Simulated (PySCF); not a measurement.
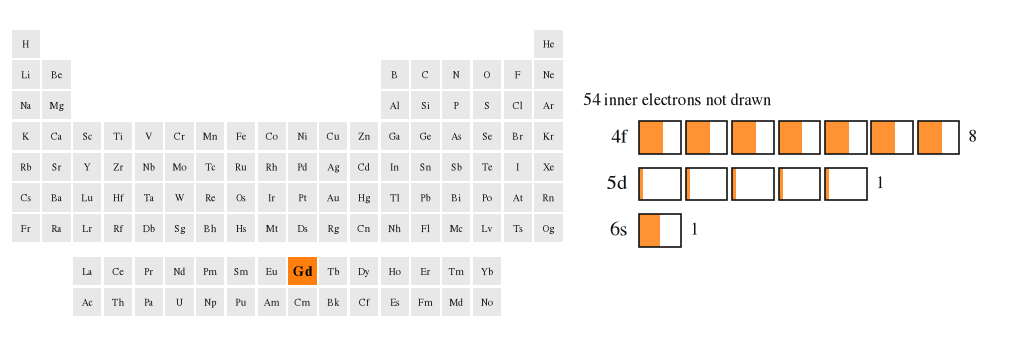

Left, the place of gadolinium in the periodic table; right, the outer shells of the nominal configuration: a box for each of the 2l + 1 orbitals, shaded by the share of the shell that is filled, with the electron count at the right.

Run report: Gd, atomic calculation

- system: Gd, configuration 1s2 2s2 2p6 3s2 3p6 3d10 4s2 4p6 4d10 4f8 5s2 5p6 5d1 6s1, multiplicity 9.
- method: unrestricted LDA, ANO-RCC-VTZP, spin-free X2C-1e, Gaussian nucleus (PySCF)

## Input
```python
from pyscf import gto, scf, dft, mp, cc
import basis_set_exchange as bse
mol = gto.M(atom="Gd 0 0 0", charge=0, spin=8, symmetry="D2h",
            basis=gto.basis.parse(bse.get_basis("ANO-RCC-VTZP", elements=["Gd"], fmt="nwchem")),
            nucmod="G")
mf = dft.UKS(mol, xc="LDA,VWN").sfx2c1e()
mf.irrep_nelec = {'Ag': (11, 9), 'B1g': (2, 2), 'B2g': (2, 2), 'B3g': (2, 2), 'Au': (1, 0), 'B1u': (6, 4), 'B2u': (6, 5), 'B3u': (6, 4)}
mf.kernel()
```

The script is an equivalent of what the driver set up; the driver started from orbitals of its own, so the log can be shorter than this script's would be, and it computed the properties (radii, ⟨L²⟩, response) afterwards. It held the occupations shell by shell, which the script's counts by irreducible representation don't always enforce.

## Log (extracts)
```
damping factor = 0
level_shift factor = 0
DIIS = <class 'pyscf.scf.diis.CDIIS'>
diis_start_cycle = 1
diis_space = 10
diis_damp = 0
SCF conv_tol = 1e-09
SCF conv_tol_grad = None
number electrons alpha = 36  beta = 28
XC functionals = LDA,VWN
    P. A. M. Dirac.,  Math. Proc. Cambridge Philos. Soc. 26, 376 (1930)
    F. Bloch.,  Z. Phys. 57, 545 (1929)
    S. H. Vosko, L. Wilk, and M. Nusair.,  Can. J. Phys. 58, 1200 (1980)
cycle= 1 E= -11261.9140067795  delta_E= -0.0038  |g|= 0.573  |ddm|= 0.411
cycle= 2 E= -11261.7426363346  delta_E= 0.171  |g|= 1.26  |ddm|= 0.492
cycle= 3 E= -11261.9578409311  delta_E= -0.215  |g|= 0.0158  |ddm|= 0.332
cycle= 4 E= -11261.9578839558  delta_E= -4.3e-05  |g|= 0.0033  |ddm|= 0.00822
cycle= 5 E= -11261.9578858148  delta_E= -1.86e-06  |g|= 0.000148  |ddm|= 0.00148
cycle= 6 E= -11261.9578858178  delta_E= -3.01e-09  |g|= 8.51e-05  |ddm|= 0.000135
cycle= 7 E= -11261.9578858195  delta_E= -1.74e-09  |g|= 5.76e-06  |ddm|= 4.9e-05
cycle= 8 E= -11261.9578858196  delta_E= -1.46e-11  |g|= 3.21e-07  |ddm|= 3.88e-06
converged SCF energy = -11261.9578858196  <S^2> = 20.003474  2S+1 = 9.000772
```

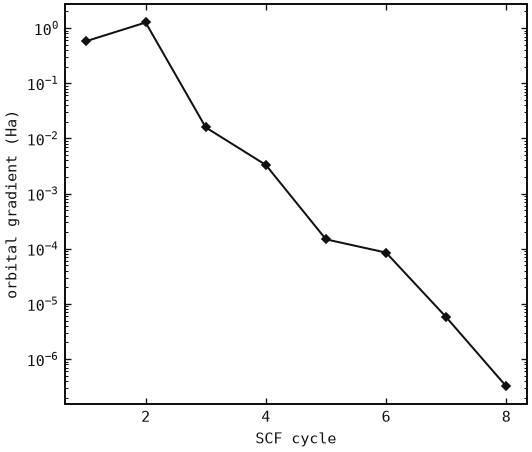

Convergence: orbital gradient against the SCF cycle. The residual comes down, with one marked jump up, by a factor of about 2, at step 2. It goes from 0.57 to 3.2×10⁻⁷ in 8 steps.

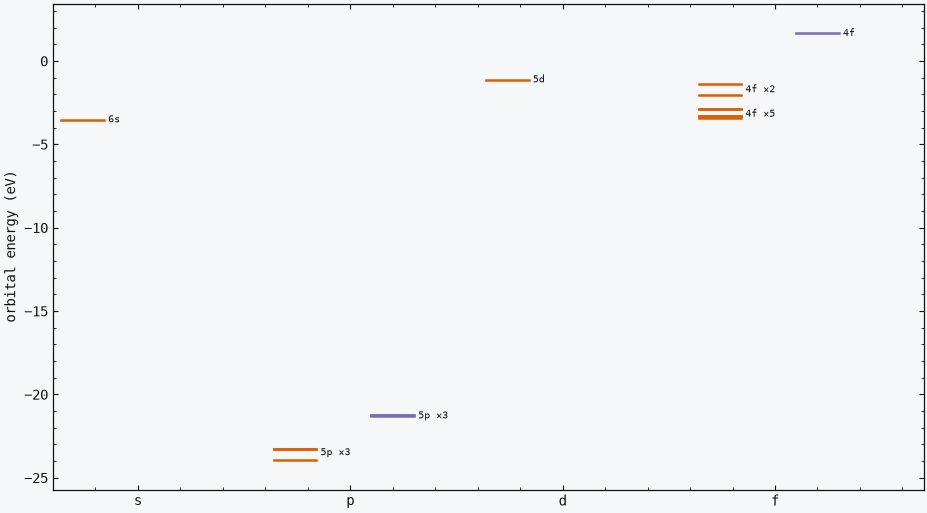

Orbital energies of the mean field, from the top down to −23.9 eV, by angular momentum, α spin at the left of each column and β at the right; ×n counts the orbitals under one label. Empty levels that the record names by l alone aren't drawn. The highest filled orbital is 4f β at 1.66 eV, the lowest empty one s β at −2.45 eV. A filled level above zero isn't a property of the atom (see the remarks).

## Summary

| quantity | value |
| --- | --- |
| outcome | converged; a filled orbital lies above zero |
| total energy | −11261.9579 hartree |
| ⟨S²⟩ | 20.003 |
| ⟨L²⟩ | 18.02 |
| SCF iterations | 8 |
| hardware | 1 CPU thread, shared host |
| CPU time | 3.8 s (integrals apart) |

## Remarks

The highest filled orbital (4f, 1.66 eV) lies above zero. Either the basis lacks functions of the right size for that shell or the functional's self-interaction leaves it unbound, so its level and radius depend on the basis and aren't properties of the atom. The driver held the occupations shell by shell, and empty s, p and d levels lie below the filled 4f. The script shown fixes the counts by irreducible representation only, so by itself it can fall to another configuration. This is not the ground configuration of the species. ⟨L²⟩ departs from that of the intended term, so the determinant mixes terms.
